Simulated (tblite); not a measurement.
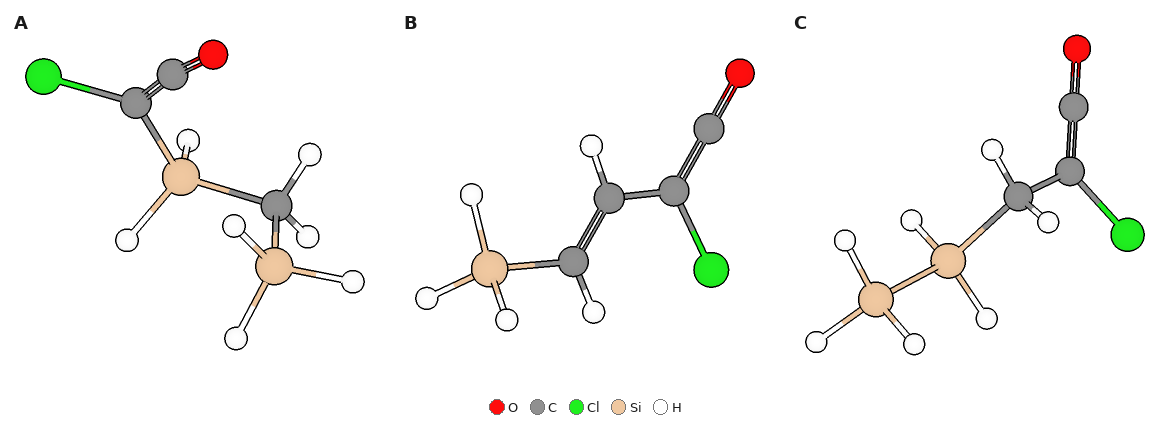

The picture comes from a calculation with tblite.

```xyz
14
charge 0, multiplicity 1
O     4.1187    0.3470    0.0288
C     3.1032   -0.1272   -0.2974
C     1.9703   -0.6655   -0.6287
Cl    1.9165   -1.5017   -2.1685
C     0.6995   -0.5725    0.1492
Si   -0.6219    0.5149   -0.7295
Si   -2.5601    0.4834    0.5333
H     0.3135   -1.5809    0.3098
H     0.9320   -0.1558    1.1297
H    -0.7942   -0.0157   -2.0850
H     0.0003    1.8378   -0.8775
H    -3.1932   -0.8385    0.5580
H    -2.3348    0.8559    1.9335
H    -3.5505    1.4183   -0.0024
```

> Which panel shows the molecule in this file?

C. The file holds C3H7ClOSi2, `O=C=C(Cl)C[SiH2][SiH3]`.

Timing: 3 timed runs behind this (inputs of 12 to 14 atoms) took 0.4 to 0.64 s of wall time each, on one thread of AMD EPYC 7R43 or Arm Neoverse V1. The hosts were shared, so the times are rough.
